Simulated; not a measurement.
Run report: Ta2N, single-point calculation

- system: Ta2N (slab, 6 atoms in the cell)
- method: DFT PBE+D3(BJ), scalar-relativistic, plane waves, PAW, PAW set soft_1, no spin polarisation

Figures and captions count atoms from 1; the log counts them from 0 in places.

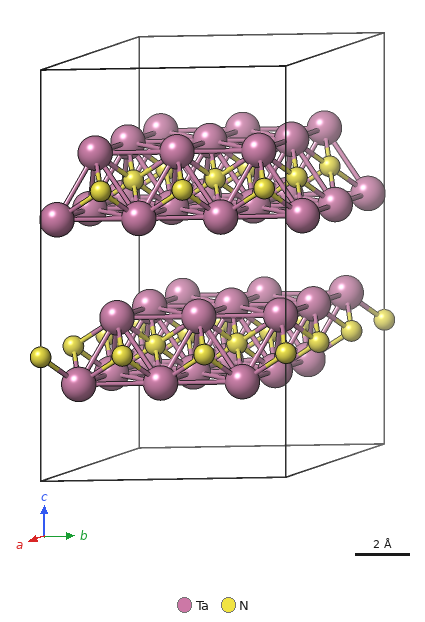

Fig. 1: The structure (ball-and-stick view of the 3 × 3 repeat of the cell, with the vacuum cut short, seen slightly off an axis). Near neighbours in the crystal (not all of them lie inside the picture): Ta has 3 N at 2.13 Å and 9 Ta at 2.95 to 3.07 Å; N has 6 Ta at 2.13 Å.

**The input**
```yaml
crystal:
  lattice:
    - [3.0708587578, 0.0, 0.0]
    - [-1.5354293789, 2.6594416957, 0.0]
    - [0.0, 0.0, 22.2140393041]
  atoms:
    - { symbol: Ta, position: [0.3333333333, 0.6666666667, 0.3086795498] }
    - { symbol: Ta, position: [0.6666666667, 0.3333333333, 0.2025745943] }
    - { symbol: "N", position: [0.0, 0.0, 0.2556270721] }
    - { symbol: Ta, position: [0.1666666667, 1.3333333333, 0.5858474961] }
    - { symbol: Ta, position: [0.5, 1.0, 0.4797425406] }
    - { symbol: "N", position: [-0.1666666667, 0.6666666667, 0.5327950183] }
basis:
  ecutwfc: 420
kpoints:
  mp_grid: { grid: [12, 12, 1] }
hamiltonian:
  xc: pbe
  pseudopotentials: { kind: paw, paw: { folder: soft_1 } }
  dispersion: d3bj
scf:
  occupations: { method: gaussian, width: 0.1 }
output:
  forces: true
  eigenvalues: true
efield:
  axis: 3
  dipole_correction: true
  ramp_width: 0.04
```

Run on 1 thread of AMD EPYC 7571, 32 GiB of memory available, shared host.

Launched with:
```bash
dft run input.yaml --threads 1 --pin off --max-ram 3072MiB --backend cpu --events-out ev --progress --plain --runs-dir out
```

**The program's output**
```
Engine: dft, x86_64-unknown-linux-gnu
Pseudopotentials: kind: paw
Pseudopotential: Ta, paw, valence charge 13, recommended cutoff 420 eV (normal), [file]
Pseudopotential: N, paw, valence charge 5, recommended cutoff 420 eV (normal), [file]
Functional definition: PBE
  parameter kappa = 0.804
  parameter beta = 0.06672455060314922
  exchange = pbe_x(kappa = kappa, mu = beta*pi^2/3)
  correlation = pbe_c(beta = beta)
Crystal: 6 atoms, lattice volume = 181.417 Å³
Basis set: ecut = 420 eV, 3543 PW (Γ), exchange–correlation on 48×48×300 points (8 copies of the dense FFT grid, shifted against one another)
Bands: 38, of which v1, the nominal top of the filled ones, is band 31 counted from 1 (30 counted from 0)
Symmetry: 2 space group operations
k-points: 43 of 144 (time reversal used)
Non-local potential: Ta, projectors of the file, l = 0: 3, l = 1: 2, l = 2: 2, l = 3: 1
Non-local potential: N, projectors of the file, l = 0: 2, l = 1: 2, l = 2: 1
PAW form: soft (Blöchl's): semilocal exchange-correlation on the pseudo side does not see the compensation charge
PAW one-centre angular grid: Ta, 590 points (default); XC on 64 Gauss nodes
PAW one-centre angular grid: N, 110 points (default); XC on 64 Gauss nodes
Initial density: superposition of atomic densities (neutral atoms: chi_scale 0, normalization atom)
Initial wavefunctions: pseudopotential atomic-orbital guess
Functional: x = pbe(κ = 0.804, μ = 0.2195149727645171), c = pbe(β = 0.06672455060314922)
SCF iter   1: F=—  HF=-40507.129320 eV  |F-HF|=—  |Δ(HF+E_count)|=         —  Δρ=8.27e-2  dr2=2.36e1  ethr=3.10e-3  p=0.000 e·Å  D=1.43e-8 V/Å  ΔV_dip=-0.00 eV  dr2_dipole=3.85e-7  V_vac-E_F(+/−)=6.50/6.50 eV  ⟨swp⟩=8.3  Hψ=8361  notcnv=0
efield: sawtooth ramp at fractional position 0.8742 (placed from the atoms, in the widest stretch of the axis that holds none; the zero of the levels goes with the place), width 0.0400; the density the first Hamiltonian is built on has a dipole p = 0.000 e·Å; the dipole correction subtracts the counter field D = 1.43e-8 V/Å, which shifts the + side's vacuum level by -0.00 eV against the − side's; the planar-averaged density in the ramp window peaks in size at 1.2e-6 e/Å³
preconditioner: auto → LDOS  [metal: Δε(μ)=0.014 eV  Ē_g=6.835 eV  σ=0.100 eV  W_gap=0.08  n_scr=16 (ndim 8)  ℏωp=14.1 eV  f_vac=0.428  D(μ)=5.84/eV (n_scr^D=34)  β→1.0]
SCF iter   2: F=—  HF=-40502.393645 eV  |F-HF|=—  |Δ(HF+E_count)|=    4.74e0  Δρ=2.16e-2  dr2=8.21e-1  ethr=3.10e-3  p=0.001 e·Å  D=5.83e-4 V/Å  ΔV_dip=-0.01 eV  dr2_dipole=5.25e-6  V_vac-E_F(+/−)=5.12/5.14 eV  ⟨swp⟩=4.1  Hψ=4004  notcnv=0  defer=61
SCF iter   3: F=—  HF=-40502.475280 eV  |F-HF|=—  |Δ(HF+E_count)|=   8.16e-2  Δρ=1.10e-2  dr2=3.14e-1  ethr=1.32e-3  p=-0.001 e·Å  D=-6.83e-4 V/Å  ΔV_dip=0.02 eV  dr2_dipole=8.67e-5  V_vac-E_F(+/−)=5.00/4.99 eV  ⟨swp⟩=2.9  Hψ=3156  notcnv=0  defer=62
SCF iter   4: F=—  HF=-40502.385966 eV  |F-HF|=—  |Δ(HF+E_count)|=   8.93e-2  Δρ=2.58e-3  dr2=1.70e-2  ethr=5.06e-4  p=0.000 e·Å  D=6.97e-5 V/Å  ΔV_dip=-0.00 eV  dr2_dipole=7.15e-5  V_vac-E_F(+/−)=4.85/4.85 eV  ⟨swp⟩=3.7  Hψ=3979  notcnv=0  defer=65
SCF iter   5: F=—  HF=-40502.384168 eV  |F-HF|=—  |Δ(HF+E_count)|=   1.80e-3  Δρ=5.09e-4  dr2=3.25e-4  ethr=2.75e-5  p=-0.000 e·Å  D=-4.12e-5 V/Å  ΔV_dip=0.00 eV  dr2_dipole=9.29e-7  V_vac-E_F(+/−)=4.86/4.86 eV  ⟨swp⟩=2.6  Hψ=2748  notcnv=0  defer=65
SCF iter   6: F=—  HF=-40502.384568 eV  |F-HF|=—  |Δ(HF+E_count)|=   4.00e-4  Δρ=1.10e-4  dr2=2.48e-5  ethr=5.24e-7  p=0.000 e·Å  D=5.70e-6 V/Å  ΔV_dip=-0.00 eV  dr2_dipole=8.01e-9  V_vac-E_F(+/−)=4.84/4.84 eV  ⟨swp⟩=2.6  Hψ=2899  notcnv=0  defer=65
SCF iter   7: F=—  HF=-40502.384630 eV  |F-HF|=—  |Δ(HF+E_count)|=   6.15e-5  Δρ=3.40e-5  dr2=2.77e-6  ethr=4.00e-8  p=-0.000 e·Å  D=-1.84e-5 V/Å  ΔV_dip=0.00 eV  dr2_dipole=2.75e-8  V_vac-E_F(+/−)=4.84/4.84 eV  ⟨swp⟩=3.3  Hψ=3297  notcnv=0  defer=65
SCF iter   8: F=—  HF=-40502.384629 eV  |F-HF|=—  |Δ(HF+E_count)|=   2.58e-7  Δρ=7.59e-6  dr2=1.14e-7  ethr=4.47e-9  p=0.000 e·Å  D=2.01e-6 V/Å  ΔV_dip=-0.00 eV  dr2_dipole=1.56e-9  V_vac-E_F(+/−)=4.84/4.84 eV  ⟨swp⟩=2.8  Hψ=3117  notcnv=0  defer=65
SCF iter   9: F=-40502.384629 eV  HF=-40502.384629 eV  |F-HF|=3.52e-8  |Δ(HF+E_count)|=   1.27e-7  Δρ=3.38e-6  dr2=4.47e-8  ethr=1.61e-10  p=-0.000 e·Å  D=-3.31e-6 V/Å  ΔV_dip=0.00 eV  dr2_dipole=4.01e-10  V_vac-E_F(+/−)=4.84/4.84 eV  ⟨swp⟩=16.6  Hψ=8930  notcnv=0
SCF 1 converged in 9 iterations: F = -40502.384629 eV  dr2 = 4.47e-8
  greatest PAW one-centre occupation: 0.999 electrons in one spin orbital (limit 2), on the Ta atom at site 1 (counted from 0), in its partial waves of l = 0
SCF converged after 9 iterations
Free energy (F): -40502.384629 eV
Harris-Foulkes:  -40502.384629 eV  (|F-HF|=3.52e-8)
Internal energy: -40502.365201 eV  (E = F + TS)
E sigma→0 (E₀):  -40502.374915 eV
Entropy (-TS):   -0.019429 eV (-3.238 meV/atom)
Fermi energy:    6.166596 eV
Dipole field:    D = -0.000032 V/Å  (p = -0.000032 e·Å, saw-weighted, corrected)
Work function:   Φ+ = 4.8354 eV   Φ− = 4.8347 eV
Levels:          The Fermi level and band energies are counted from a zero that moves with the ramp; work functions are not
--- Per-component energies (eV) ---
  E_band       = -1186.902375
  E_kinetic    = 1828.362390
  E_local      = -41599.871457  (includes V_loc(G=0)·N_el)
  E_nonlocal   = 25.983695
  E_hartree    = 20046.300349
  E_xc         = -1400.689506
  E_vxc        = -1081.147515  (∫ρ·V_xc dr)
  E_paw        = -33474.891121  (= ΣΔE_a)
  E_vpaw       = -452.824008  (= ΣTr[D̂ρ^β])
  E_aug_tail   = 0.002067  (compensation charges beyond the density's cutoff)
  E_efield     = 0.000000  (sawtooth field / dipole correction)
  E_vefield    = 0.000000  (∫n·V_field dr)
  E_ewald      = 14074.530620
  E_disp       = -2.092238  (pairwise vdW)
  E_smearing   = -0.019429  (= −TS)
  E_closure    = -0.000000  (closes the sum)
  Σ components = -40502.384629   (vs F -40502.384629, Δ=0.00e0)
--- Forces (eV/Å), atoms counted from 1 ---
  atom   1  Ta     0.00000000    -0.19587323     1.30260826
  atom   2  Ta     0.00000000     0.02631469    -0.15753930
  atom   3  N      0.00000000    -0.09866708     0.11526041
  atom   4  Ta     0.00000000    -0.02631602     0.15732476
  atom   5  Ta     0.00000000     0.19587172    -1.30242440
  atom   6  N      0.00000000     0.09867033    -0.11522362
  max |Σ_I F_I| component: 6.12e-6 eV/Å
--- Band table (eV; the first three rows and the last of 43) ---
  k-point 0: bands = ["-62.4377", "-62.4376", "-62.3771", "-62.3770", "-29.5001", "-29.4936", "-28.7981", "-28.7902", "-28.6265", "-28.6261", "-28.6235", "-28.6232", "-28.5357", "-28.5356", "-28.5352", "-28.5351", "-11.4082", "-11.3998", "-2.6686", "-2.6258", "-0.4796", "-0.4777", "-0.4762", "-0.4756", "2.6517", "3.6150", "4.3180", "5.2388", "5.2398", "5.5448", "5.5459", "5.5517", "5.5621", "7.0215", "7.4614", "7.5474", "7.6078", "7.6182"]
  k-point 1: bands = ["-62.4340", "-62.4339", "-62.3751", "-62.3750", "-29.4874", "-29.4811", "-28.8116", "-28.8043", "-28.6608", "-28.6598", "-28.6425", "-28.6421", "-28.5756", "-28.5754", "-28.5407", "-28.5405", "-11.3484", "-11.3410", "-2.4873", "-2.4465", "-0.7272", "-0.7042", "-0.4587", "-0.4570", "2.8799", "3.8368", "4.3062", "5.0422", "5.0903", "5.2855", "5.3370", "5.7066", "5.7277", "6.4815", "7.0202", "7.4818", "7.5292", "7.6533"]
  k-point 2: bands = ["-62.4238", "-62.4236", "-62.3699", "-62.3698", "-29.4539", "-29.4485", "-28.8824", "-28.8777", "-28.7307", "-28.7273", "-28.6836", "-28.6832", "-28.6794", "-28.6784", "-28.5564", "-28.5562", "-11.1965", "-11.1916", "-2.0293", "-1.9924", "-1.2078", "-1.1651", "-0.4173", "-0.4166", "3.2399", "4.0064", "4.0720", "4.4467", "4.5568", "5.1295", "5.5681", "6.1481", "6.1819", "6.4233", "6.8863", "7.5480", "7.6032", "7.7129"]
  k-point 42: bands = ["-62.3773", "-62.3771", "-62.3524", "-62.3524", "-29.3571", "-29.3554", "-29.1931", "-29.1898", "-29.0873", "-29.0863", "-28.8593", "-28.8566", "-28.8062", "-28.8045", "-28.7413", "-28.7398", "-10.7255", "-10.7249", "-1.8539", "-1.8404", "-1.1020", "-1.0695", "-0.4355", "-0.4334", "3.7836", "3.8357", "4.2917", "4.5105", "4.9329", "5.2597", "5.8782", "6.5807", "7.2476", "7.8490", "8.0005", "8.5641", "9.0884", "9.0950"]
```

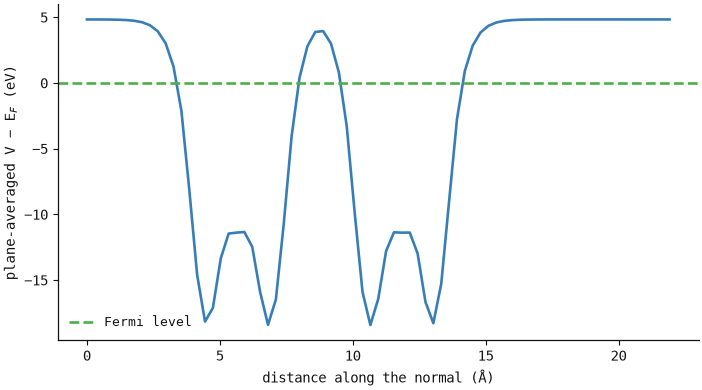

Fig. 2: Plane average of the electrostatic potential energy of an electron across the cell, from the Fermi level. The vacuum level lies 4.84 eV above the Fermi level.

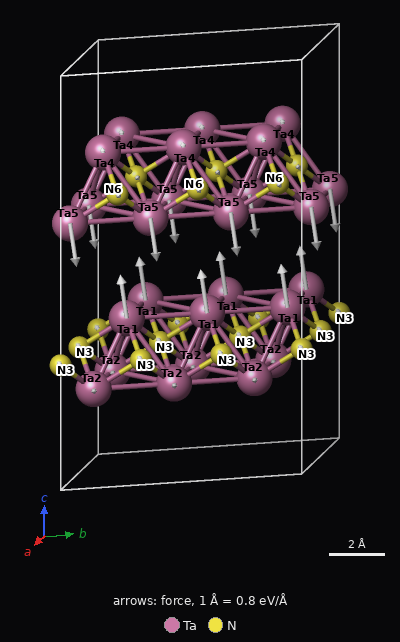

Fig. 3: Forces on the atoms as white arrows (ball-and-stick view of the 2 × 3 repeat of the cell, with the vacuum cut short, seen slightly off an axis; atoms are numbered from 1 in the order of the input). The largest act on Ta1, Ta5 (1.32 eV/Å). The geometry is not a stationary point of this energy.

**Key numbers**

- outcome: converged
- electrons treated: 62
- free energy: −40502.3846 eV
- work function, top face: 4.84 eV
- work function, bottom face: 4.83 eV
- Fermi energy: 6.167 eV
- gap on the k-point mesh: none (metallic)
- work function (upper face): 4.84 eV
- largest force (length of the vector): 1.317 eV/Å
- wall time: 73 s
- peak memory: 0.56 GiB

**Notes**

Spin–orbit coupling is left out, which matters for Ta.
